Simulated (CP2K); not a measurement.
**C3H7B (SMILES BC1CC1): IPEA1-xTB**

What is the vertical ionisation energy of C3H7B at IPEA1-xTB? 

The results are computed with CP2K 2026.2.

2 further runs of the same task are left out: 2 set aside as unsound or not needed.

### 1 The structure to begin with

C3H7B has 11 atoms, charge 0, and is taken as a singlet. As SMILES, `BC1CC1`. The coordinates come from a GFN2-xTB relaxation.

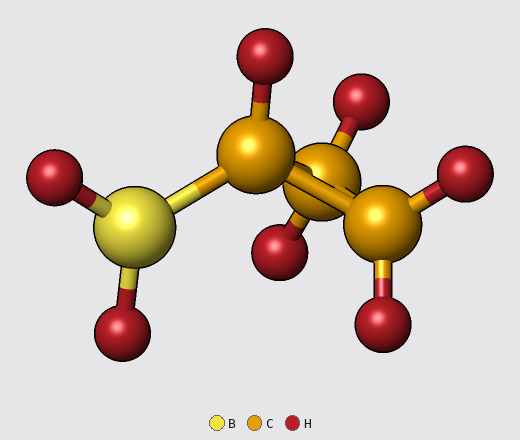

The structure, seen from a chosen angle (boron yellow, carbon amber, hydrogen red).

### 2 Energy and gradient at IPEA1-xTB

molecule.pdb reads:

```
HETATM    1 B    MOL A   1      -1.120   1.140  -0.374  1.00  0.00           B
HETATM    2 C    MOL A   1       0.181   0.538   0.177  1.00  0.00           C
HETATM    3 C    MOL A   1       0.175  -0.862   0.781  1.00  0.00           C
HETATM    4 C    MOL A   1       0.828  -0.650  -0.527  1.00  0.00           C
HETATM    5 H    MOL A   1      -1.914   0.446  -0.880  1.00  0.00           H
HETATM    6 H    MOL A   1      -1.325   2.288  -0.287  1.00  0.00           H
HETATM    7 H    MOL A   1       0.901   1.202   0.643  1.00  0.00           H
HETATM    8 H    MOL A   1      -0.765  -1.391   0.808  1.00  0.00           H
HETATM    9 H    MOL A   1       0.792  -1.021   1.653  1.00  0.00           H
HETATM   10 H    MOL A   1       1.906  -0.660  -0.582  1.00  0.00           H
HETATM   11 H    MOL A   1       0.342  -1.031  -1.412  1.00  0.00           H
END
```

calc.inp reads:

```
&GLOBAL
  PROJECT_NAME calc
  RUN_TYPE ENERGY_FORCE
  PRINT_LEVEL MEDIUM
&END GLOBAL
&FORCE_EVAL
  METHOD QS
  &DFT
    CHARGE 0
    MULTIPLICITY 1
    &QS
      METHOD XTB
      EPS_DEFAULT 1.0E-10
      &XTB
        GFN_TYPE TBLITE
        &TBLITE
          METHOD IPEA1
        &END TBLITE
        CHECK_ATOMIC_CHARGES F
      &END XTB
    &END QS
    &POISSON
      PERIODIC NONE
      POISSON_SOLVER ANALYTIC
    &END POISSON
    &SCF
      SCF_GUESS ATOMIC
      EPS_SCF 1.0E-07
      MAX_SCF 150
      ADDED_MOS 2
      &DIAGONALIZATION
        ALGORITHM STANDARD
      &END DIAGONALIZATION
      &MIXING
        METHOD DIRECT_P_MIXING
        ALPHA 0.4
      &END MIXING
      &SMEAR ON
        METHOD FERMI_DIRAC
        ELECTRONIC_TEMPERATURE [K] 300
      &END SMEAR
    &END SCF
    &PRINT
      &MOMENTS
        PERIODIC F
        REFERENCE COM
        MAX_MOMENT 1
      &END MOMENTS
      &MO ON
        ENERGIES T
        OCCUPATION_NUMBERS T
        NDIGITS 6
        &EACH
          QS_SCF 0
        &END EACH
        ADD_LAST NUMERIC
      &END MO
      &HIRSHFELD OFF
      &END HIRSHFELD
    &END PRINT
  &END DFT
  &SUBSYS
    &CELL
      ABC [angstrom] 19.8 19.7 19.1
      PERIODIC NONE
    &END CELL
    &TOPOLOGY
      COORD_FILE_NAME molecule.pdb
      COORD_FILE_FORMAT PDB
      CONN_FILE_FORMAT OFF
      &CENTER_COORDINATES
      &END CENTER_COORDINATES
    &END TOPOLOGY
  &END SUBSYS
  &PRINT
    &FORCES ON
    &END FORCES
  &END PRINT
&END FORCE_EVAL
```

Launch:

```sh
$ OMP_NUM_THREADS=1 cp2k.psmp -i calc.inp -o calc.out
```

Log:

```text
CP2K| version string:                                       CP2K version 2026.2
 CP2K| Input file name                                                  calc.inp

 GLOBAL| Basis set file name                                           BASIS_SET
 GLOBAL| Potential file name                                           POTENTIAL
 GLOBAL| Coordinate file name                                       molecule.pdb
 GLOBAL| Method name                                                        CP2K
 GLOBAL| Project name                                                       calc
 GLOBAL| Run type                                                   ENERGY_FORCE
 GLOBAL| FFT library                                                       FFTW3
 GLOBAL| Diagonalization library                                       ScaLAPACK
 GLOBAL| Global print level                                               MEDIUM
 GLOBAL| Total number of message passing processes                             1
 GLOBAL| Number of threads for this process                                    1
 GLOBAL| CPU model name                          AMD EPYC 7R43 64-Core Processor

 CELL| Volume [angstrom^3]:                                          7450.146000
 CELL| Vector a [angstrom]:      19.800     0.000     0.000   |a| =    19.800000
 CELL| Vector b [angstrom]:       0.000    19.700     0.000   |b| =    19.700000
 CELL| Vector c [angstrom]:       0.000     0.000    19.100   |c| =    19.100000
 CELL| Angle (b,c), alpha [degree]:                                    90.000000
 CELL| Angle (a,c), beta  [degree]:                                    90.000000
 CELL| Angle (a,b), gamma [degree]:                                    90.000000
 CELL| Numerically orthorhombic:                                             YES
 CELL| Periodicity                                                          NONE

                  #####   #####        #     #   #     #       #
                 #     # #     #      #    ##### #     #   # #####  ####
                 #     # #           #       #   ###   #       #   #    #
                 #     #  #####     #        #   #  #  #   #   #   ######
                 #   # #       #   #         #   #   # #   #   #   #
                 #    #  #     #  #          #   #  #  # # #   #    #   #
                  #### #  #####  #           #   ###   ##  #   #     ###

                                   IPEA1-xTB
                                 Version 0.0

 xTB| Parameter file                                             xTB1_parameters
 xTB| Basis expansion STO-NG                                                   6
 xTB| Basis expansion STO-NG for Hydrogen                                      4
 xTB| Repulsive pair potential accuracy                               0.1000E-09
 xTB| Repulsive enhancement factor                                      0.000000
 xTB| Halogen interaction potential                                            T
 xTB| Halogen interaction potential cutoff radius                         20.000
 xTB| Nonbonded interactions                                                   F
 xTB| vdW potential type:                                              DFTD3(BJ)
 xTB| D3 Dispersion: Parameter                                         dftd3.dat
 xTB| Huckel constants ks kp kd                        1.850     2.250     2.000
 xTB| Huckel constants ksp k2sh                                  2.080     2.850
 xTB| Mataga-Nishimoto exponent                                            2.000
 xTB| Repulsion potential exponent                                         1.500
 xTB| Coordination number scaling kcn(s) kcn(p) kc     0.006    -0.003    -0.005
 xTB| Electronegativity scaling                                           -0.007
 xTB| Halogen potential scaling kxr kx2                          1.300     0.440
 xTB| SCC mixer:                                                       AUTO
 xTB| tblite accuracy:                                                 1.000E+00
 xTB| tblite SCC mixer damping:                                            0.400
 xTB| tblite SCC mixer iterations:                                           250
 xTB| tblite SCC mixer memory:                                               250
 xTB| tblite SCC mixer solver:                                         GVD
 xTB| tblite SCC mixer omega0:                                         1.000E-02
 xTB| tblite SCC mixer min weight:                                     1.000E+00
 xTB| tblite SCC mixer max weight:                                     1.000E+05
 xTB| tblite SCC mixer weight factor:                                  1.000E-02

 ATOMIC KIND INFORMATION

  1. Atomic kind: B                                     Number of atoms:       1

     Orbital Basis Set                                                 B _STO-9G

       Number of orbital shell sets:                                           3
       Number of orbital shells:                                               3
       Number of primitive Cartesian functions:                               21
       Number of Cartesian basis functions:                                    5
       Number of spherical basis functions:                                    5
       Norm type:                                                              3

     AE Potential information for                                          Boron
       Gaussian exponent of the core charge distribution:               2.974420
       Electronic configuration (s p d ...):                       2   1   0   0

  2. Atomic kind: C                                     Number of atoms:       3

     Orbital Basis Set                                                 C _STO-9G

       Number of orbital shell sets:                                           3
       Number of orbital shells:                                               3
       Number of primitive Cartesian functions:                               21
       Number of Cartesian basis functions:                                    5
       Number of spherical basis functions:                                    5
       Norm type:                                                              3

     AE Potential information for                                         Carbon
       Gaussian exponent of the core charge distribution:               3.373250
       Electronic configuration (s p d ...):                       2   2   0   0

  3. Atomic kind: H                                     Number of atoms:       7

     Orbital Basis Set                                                 H _STO-7G

       Number of orbital shell sets:                                           2
       Number of orbital shells:                                               2
       Number of primitive Cartesian functions:                               11
       Number of Cartesian basis functions:                                    2
       Number of spherical basis functions:                                    2
       Norm type:                                                              3

     AE Potential information for                                       Hydrogen
       Gaussian exponent of the core charge distribution:              12.500000
       Electronic configuration (s p d ...):                       1   0   0   0

 MOLECULE KIND INFORMATION

 All atoms are their own molecule, skipping detailed information

 TOTAL NUMBERS AND MAXIMUM NUMBERS

  Total number of            - Atomic kinds:                                   3
                             - Atoms:                                         11
                             - Shell sets:                                    26
                             - Shells:                                        26
                             - Primitive Cartesian functions:                161
                             - Cartesian basis functions:                     34
                             - Spherical basis functions:                     34

  Maximum angular momentum of the orbital basis functions:                     1

 MODULE QUICKSTEP: ATOMIC COORDINATES IN ANGSTROM

   Atom Kind Element         X             Y             Z       Z(eff)     Mass
      1    1 B     5      8.784000     10.541500      9.055500   3.0000  10.8110
      2    2 C     6     10.085000      9.939500      9.606500   4.0000  12.0107
      3    2 C     6     10.079000      8.539500     10.210500   4.0000  12.0107
[... 7 lines of this table left out ...]
     11    3 H     1     10.246000      8.370500      8.017500   1.0000   1.0079

 SCF PARAMETERS         Density guess:                                    ATOMIC
                        --------------------------------------------------------
                        max_scf:                                             150
                        max_scf_history:                                       0
                        max_diis:                                              4
                        --------------------------------------------------------
                        eps_scf:                                        1.00E-07
                        eps_scf_history:                                0.00E+00
                        eps_diis:                                       1.00E-01
                        eps_eigval:                                     1.00E-05
                        --------------------------------------------------------
                        level_shift [a.u.]:                             0.000000
                        added MOs                                        23    0
                        --------------------------------------------------------
                        Mixing method:                           DIRECT_P_MIXING
                        --------------------------------------------------------
                        Smear method:                                FERMI_DIRAC
                        Electronic temperature [K]:                        300.0
                        Electronic temperature [a.u.]:                  9.50E-04
                        Accuracy threshold:                             1.00E-10
                        --------------------------------------------------------
                        No outer SCF

 PW_GRID| Information for grid number                                          1
 PW_GRID| Cutoff [a.u.]                                                      1.0
 PW_GRID| spherical cutoff:                                                   NO
 PW_GRID|   Bounds   1             -9       8                Points:          18
 PW_GRID|   Bounds   2             -9       8                Points:          18
 PW_GRID|   Bounds   3             -9       8                Points:          18
 PW_GRID| Volume element (a.u.^3)   8.621         Volume (a.u.^3)     50276.0779
 PW_GRID| Grid span                                                    FULLSPACE

 POISSON| Solver                                                        ANALYTIC
 POISSON| Periodicity                                                       NONE

 Extrapolation method: initial_guess

 Number of electrons:                                                         22
 Number of occupied orbitals:                                                 11
 Number of molecular orbitals:                                                34

 Number of orbital functions:                                                 34
 Number of independent orbital functions:                                     34

 SCF WAVEFUNCTION OPTIMIZATION

  Step     Update method      Time    Convergence         Total energy    Change
  ------------------------------------------------------------------------------
     1 TBLite/Diag 0.40E+00    0.0     0.26035098       -12.5695911141 -1.26E+01
     2 TBLite/Diag 0.40E+00    0.0     0.28090181       -12.6735521039 -1.04E-01
     3 TBLite/Diag 0.40E+00    0.0     0.11312681       -12.7307779342 -5.72E-02
     4 TBLite/Diag 0.40E+00    0.0     0.01738689       -12.7322928891 -1.51E-03
     5 TBLite/Diag 0.40E+00    0.0     0.00467726       -12.7324180256 -1.25E-04
     6 TBLite/Diag 0.40E+00    0.0     0.00212396       -12.7324223936 -4.37E-06
     7 TBLite/Diag 0.40E+00    0.0     0.00145239       -12.7324225090 -1.15E-07
     8 TBLite/Diag 0.40E+00    0.0     0.00071542       -12.7324248701 -2.36E-06
     9 TBLite/Diag 0.40E+00    0.0     0.00001218       -12.7324248700  1.28E-10
    10 TBLite/Diag 0.40E+00    0.0     0.00000904       -12.7324248706 -6.33E-10
    11 TBLite/Diag 0.40E+00    0.0     0.00000462       -12.7324248706 -3.95E-11
    12 TBLite/Diag 0.40E+00    0.0     0.00000124       -12.7324248707 -8.93E-12
    13 TBLite/Diag 0.40E+00    0.0     0.00000014       -12.7324248707 -1.21E-13
    14 TBLite/Diag 0.40E+00    0.0     0.00000003       -12.7324248707 -3.55E-15

  *** SCF run converged in    14 steps ***

  Core Hamiltonian energy:                                    -13.00347144809033
  Repulsive potential energy:                                   0.26504770291457
  Electrostatic energy:                                         0.00889188353727
  Self-consistent dispersion energy:                            0.00000000000000
  Non-self consistent dispersion energy:                       -0.00289300901543
  Correction for halogen bonding:                               0.00000000000000
  Electronic entropic energy:                                  -0.00000000000000
  Fermi energy:                                                -0.30183545947044

  Total energy:                                               -12.73242487065392
  Total energy (extrapolated to T->0):                        -12.73242487065392

 MULLIKEN POPULATION ANALYSIS

  # Atom   Element   Kind        Atomic population                    Net charge
       1     B          1                 3.066046                     -0.066046
       2     C          2                 4.039548                     -0.039548
       3     C          2                 4.024707                     -0.024707
[... 7 lines of this table left out ...]
      11     H          3                 0.955372                      0.044628
 # Total charge                          22.000000                     -0.000000

 TB_DIPOLE| Dipole type                                             non-periodic
 TB_DIPOLE| Ref. Point [Bohr]      18.78768171      17.78231076      17.85689247
 TB_DIPOLE| Moment [a.u.]           0.54615827      -0.52402792       0.18734036
 TB_DIPOLE| Moment [Debye]          1.38819573      -1.33194599       0.47617165
 TB_DIPOLE| Derivative [a.u.]       0.00000000       0.00000000       0.00000000

 MO| EIGENVALUES AND OCCUPATION NUMBERS
 MO|
 MO|  Index      Eigenvalue [a.u.]        Eigenvalue [eV]             Occupation
 MO|      1              -0.882699             -24.019453               2.000000
 MO|      2              -0.732111             -19.921756               2.000000
 MO|      3              -0.720785             -19.613544               2.000000
[... 30 lines of this table left out ...]
 MO|     34              45.285417            1232.278868               0.000000
 MO| Sum:                                                              22.000000
 MO| E(Fermi):           -0.301835 a.u.         -8.213361 eV
 MO| Band gap:            0.200764 a.u.          5.463060 eV

 ENERGY| Total FORCE_EVAL ( QS ) energy [hartree]            -12.732424870653920

 FORCES| Atomic forces [hartree/bohr]
 FORCES|   Atom     x               y               z               |f|
 FORCES|      1  1.03346949E-02 -6.29005868E-03  4.44963753E-03   1.28906955E-02
 FORCES|      2 -9.62019241E-03  2.07925287E-02 -1.72197431E-03   2.29748242E-02
 FORCES|      3  1.74547335E-03 -1.15014522E-02  4.98703010E-04   1.16438303E-02
[... 8 lines of this table left out ...]
 FORCES| Sum    -1.94072189E-17 -2.05998413E-17  2.20960403E-16
 FORCES| Total atomic force                                       2.22765557E-16

 MEMORY| Estimated peak process memory [MiB]                                 193

 -------------------------------------------------------------------------------
 ----                             MULTIGRID INFO                            ----
 -------------------------------------------------------------------------------
 total grid count     :          2862              cutoff [a.u.]            1.00

 -------------------------------------------------------------------------------
 -                                                                             -
 -                                T I M I N G                                  -
 -                                                                             -
 -------------------------------------------------------------------------------
 SUBROUTINE                       CALLS  ASD         SELF TIME        TOTAL TIME
                                MAXIMUM       AVERAGE  MAXIMUM  AVERAGE  MAXIMUM
 CP2K                                 1  1.0    0.005    0.005    0.065    0.065
 qs_forces                            1  2.0    0.000    0.000    0.047    0.047
 qs_energies                          1  3.0    0.000    0.000    0.039    0.039
 scf_env_do_scf                       1  4.0    0.000    0.000    0.033    0.033
 scf_env_do_scf_inner_loop           14  5.0    0.001    0.001    0.033    0.033
 qs_scf_new_mos                      14  6.0    0.000    0.000    0.029    0.029
 cp_dbcsr_plus_fm_fm_t               16  7.9    0.000    0.000    0.016    0.016
 calculate_dm_sparse                 15  7.0    0.000    0.000    0.015    0.015
 dbcsr_multiply_generic              16  8.9    0.001    0.001    0.012    0.012
 qs_init_subsys                       1  2.0    0.003    0.003    0.010    0.010
 copy_dbcsr_to_fm                    29  7.4    0.000    0.000    0.007    0.007
 make_m2s                            32  9.9    0.000    0.000    0.007    0.007
 dbcsr_complete_redistribute         61  9.2    0.003    0.003    0.006    0.006
 eigensolver                         15  7.0    0.001    0.001    0.006    0.006
 build_tblite_matrices                2  4.0    0.004    0.004    0.006    0.006
 -------------------------------------------------------------------------------

 -------------------------------------------------------------------------------
```

Wall time 1.2 s (1 thread of AMD EPYC 7R43 (Zen 3), shared host); peak memory 0.18 GiB.

[end of part 1 of 2]
